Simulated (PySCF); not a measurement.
**Geometry relaxation of GeN**

- system: GeN, multiplicity 2
- method: ROHF/sbkjc, optimize (PySCF 2.14.0)

Figures and captions count atoms from 1; the log counts them from 0 in places.

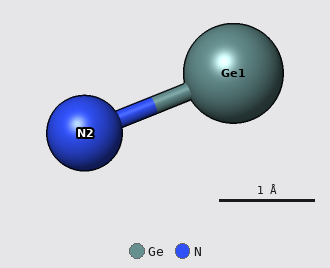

Fig. 1: The structure as given in the input (ball-and-stick view, seen at an oblique angle; atoms are numbered from 1 in the order of the input). Sticks mark near contacts. Bond lengths as drawn: Ge–N 1.72 Å.

The input:
```python
from pyscf import gto, scf
from pyscf.geomopt.geometric_solver import optimize

mol = gto.M(
    atom='Ge 0 0 0; N 0 0 1.724',
    basis='sbkjc',
    ecp={'Ge': 'sbkjc', 'N': 'sbkjc'},
    charge=0,
    spin=1,
    verbose=3,
)
mf = scf.ROHF(mol)
mf = mf.density_fit(auxbasis='def2-universal-jkfit')
mf.kernel()
mol_eq = optimize(mf, maxsteps=30)
print('optimised geometry (angstrom)')
print(mol_eq.tostring('raw'))
print('orbital energies (hartree):', mf.mo_energy[..., max(0, mol.nelec[1]-3):mol.nelec[0]+3].round(4))
```

Command:
```bash
OMP_NUM_THREADS=1 python input.py
```

The program's output:
```
converged SCF energy = -13.2400724651369
input.py

Current date and time:

#|     Arguments passed to driver run_optimizer():      |#
customengine              <pyscf.geomopt.geometric_solver.PySCFEngine object>
logIni                    [file]
maxiter                   30
----------------------------------------------------------
Custom engine selected.
Bonds will be generated from interatomic distances less than 1.20 times sum of covalent radii
6 internal coordinates being used (instead of 6 Cartesians)
Internal coordinate system (atoms numbered from 1):
Distance 1-2
Translation-X 1-2
Translation-Y 1-2
Translation-Z 1-2
Rotation-A 1-2
Rotation-B 1-2
Rotation-C 1-2
<class 'geometric.internal.Distance'> : 1
<class 'geometric.internal.TranslationX'> : 1
<class 'geometric.internal.TranslationY'> : 1
<class 'geometric.internal.TranslationZ'> : 1
<class 'geometric.internal.RotationA'> : 1
<class 'geometric.internal.RotationB'> : 1
<class 'geometric.internal.RotationC'> : 1
> ===== Optimization Info: ====
> Job type: Energy minimization
> Maximum number of optimization cycles: 30
> Initial / maximum trust radius (Angstrom): 0.100 / 0.300
> Convergence Criteria:
> Will converge when all 5 criteria are reached:
>  |Delta-E| < 1.00e-06
>  RMS-Grad  < 3.00e-04
>  Max-Grad  < 4.50e-04
>  RMS-Disp  < 1.20e-03
>  Max-Disp  < 1.80e-03
> === End Optimization Info ===

Geometry optimization cycle 1
Cartesian coordinates (Angstrom)
 Atom        New coordinates             dX        dY        dZ
  Ge   0.000000   0.000000   0.000000    0.000000  0.000000  0.000000
   N   0.000000   0.000000   1.724000    0.000000  0.000000 -0.000000

WARN: Mole.unit (angstrom) is changed to Bohr

converged SCF energy = -13.2400724651368
--------------- DFROHF_Scanner gradients ---------------
         x                y                z
0 Ge     0.0000000000     0.0000000000    -0.0510384702
1 N     0.0000000000    -0.0000000000     0.0510384702
----------------------------------------------
cycle 1: E = -13.2400724651  dE = -13.2401  norm(grad) = 0.0721793
Step    0 : Gradient = 5.104e-02/5.104e-02 (rms/max) Energy = -13.2400724651
Hessian Eigenvalues: 5.00000e-02 5.00000e-02 5.00000e-02 ... 5.00000e-02 5.00000e-02 3.31500e-01

Geometry optimization cycle 2
Cartesian coordinates (Angstrom)
 Atom        New coordinates             dX        dY        dZ
  Ge  -0.000000  -0.000000   0.040737   -0.000000 -0.000000  0.040737
   N  -0.000000   0.000000   1.683263   -0.000000  0.000000 -0.040737
converged SCF energy = -13.2438697024754
--------------- DFROHF_Scanner gradients ---------------
         x                y                z
0 Ge     0.0000000000     0.0000000000     0.0057501016
1 N     0.0000000000    -0.0000000000    -0.0057501016
----------------------------------------------
cycle 2: E = -13.2438697025  dE = -0.00379724  norm(grad) = 0.00813187
Step    1 : Displace = 4.074e-02/4.074e-02 (rms/max) Trust = 1.000e-01 (=) Grad = 5.750e-03/5.750e-03 (rms/max) E (change) = -13.2438697025 (-3.797e-03) Quality = 0.966
Hessian Eigenvalues: 5.00000e-02 5.00000e-02 5.00000e-02 ... 5.00000e-02 5.00000e-02 3.68848e-01

Geometry optimization cycle 3
Cartesian coordinates (Angstrom)
 Atom        New coordinates             dX        dY        dZ
  Ge  -0.000000  -0.000000   0.036612   -0.000000 -0.000000 -0.004125
   N  -0.000000   0.000000   1.687388   -0.000000 -0.000000  0.004125
converged SCF energy = -13.2439051172533
--------------- DFROHF_Scanner gradients ---------------
         x                y                z
0 Ge     0.0000000000     0.0000000000    -0.0011579482
1 N     0.0000000000     0.0000000000     0.0011579482
----------------------------------------------
cycle 3: E = -13.2439051173  dE = -3.54148e-05  norm(grad) = 0.00163759
Step    2 : Displace = 4.125e-03/4.125e-03 (rms/max) Trust = 1.414e-01 (+) Grad = 1.158e-03/1.158e-03 (rms/max) E (change) = -13.2439051173 (-3.541e-05) Quality = 0.790
Hessian Eigenvalues: 5.00000e-02 5.00000e-02 5.00000e-02 ... 5.00000e-02 5.00000e-02 4.43126e-01

Geometry optimization cycle 4
Cartesian coordinates (Angstrom)
 Atom        New coordinates             dX        dY        dZ
  Ge  -0.000000  -0.000000   0.037303   -0.000000 -0.000000  0.000691
   N  -0.000000   0.000000   1.686697   -0.000000 -0.000000 -0.000691
converged SCF energy = -13.243906657922
--------------- DFROHF_Scanner gradients ---------------
         x                y                z
0 Ge     0.0000000000    -0.0000000000    -0.0000203166
1 N     0.0000000000    -0.0000000000     0.0000203166
----------------------------------------------
cycle 4: E = -13.2439066579  dE = -1.54067e-06  norm(grad) = 2.8732e-05
Step    3 : Displace = 6.914e-04/6.914e-04 (rms/max) Trust = 2.000e-01 (+) Grad = 2.032e-05/2.032e-05 (rms/max) E (change) = -13.2439066579 (-1.541e-06) Quality = 1.018
Hessian Eigenvalues: 5.00000e-02 5.00000e-02 5.00000e-02 ... 5.00000e-02 5.00000e-02 4.35351e-01

Geometry optimization cycle 5
Cartesian coordinates (Angstrom)
 Atom        New coordinates             dX        dY        dZ
  Ge  -0.000000  -0.000000   0.037316   -0.000000  0.000000  0.000012
   N  -0.000000   0.000000   1.686684   -0.000000  0.000000 -0.000012
converged SCF energy = -13.243906658328
--------------- DFROHF_Scanner gradients ---------------
         x                y                z
0 Ge     0.0000000000     0.0000000000     0.0000030971
1 N     0.0000000000     0.0000000000    -0.0000030971
----------------------------------------------
cycle 5: E = -13.2439066583  dE = -4.05969e-10  norm(grad) = 4.37989e-06
```

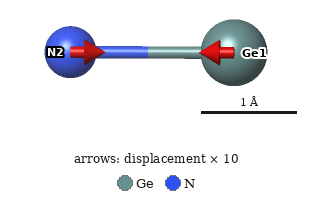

Fig. 2: The starting structure with the displacements as red arrows, magnified 10 times (ball-and-stick view, seen on its broad side). The two geometries are laid on each other by the best rigid fit. The largest moves after the best rigid fit, 0.037 Å, are those of Ge1 and N2. By element the largest moves are Ge 0.037 Å, N 0.037 Å. Among the contacts that change: Ge1–N2 1.724 → 1.649 Å. (Atoms are counted from 1 in the order of the input.)

```
Step    4 : Displace = 1.235e-05/1.235e-05 (rms/max) Trust = 2.828e-01 (+) Grad = 3.097e-06/3.097e-06 (rms/max) E (change) = -13.2439066583 (-4.060e-10) Quality = 0.856
Hessian Eigenvalues: 5.00000e-02 5.00000e-02 5.00000e-02 ... 5.00000e-02 5.00000e-02 4.35351e-01
Converged! =D

    #| If this code has benefited your research, please support us by citing: |#
    #| Wang, L.-P.; Song, C.C. (2016) "Geometry optimization made simple with |#
    #| translation and rotation coordinates", J. Chem, Phys. 144, 214108.     |#
    #|                                     |#
optimised geometry (angstrom)
Ge         -0.00000000       -0.00000000        0.03731558
N          -0.00000000        0.00000000        1.68668442
orbital energies (hartree): [-0.5489 -0.3814 -0.3814 -0.2235  0.0339  0.0339  0.1263]
```

Summary:

| quantity | value |
| --- | --- |
| outcome | converged |
| SCF energy at the first geometry | −13.240072 hartree |
| hardware | 1 CPU thread, shared host |
| wall time | 1.7 s |

Hardware used: one thread of Arm Neoverse V2. The machine was shared with other jobs.
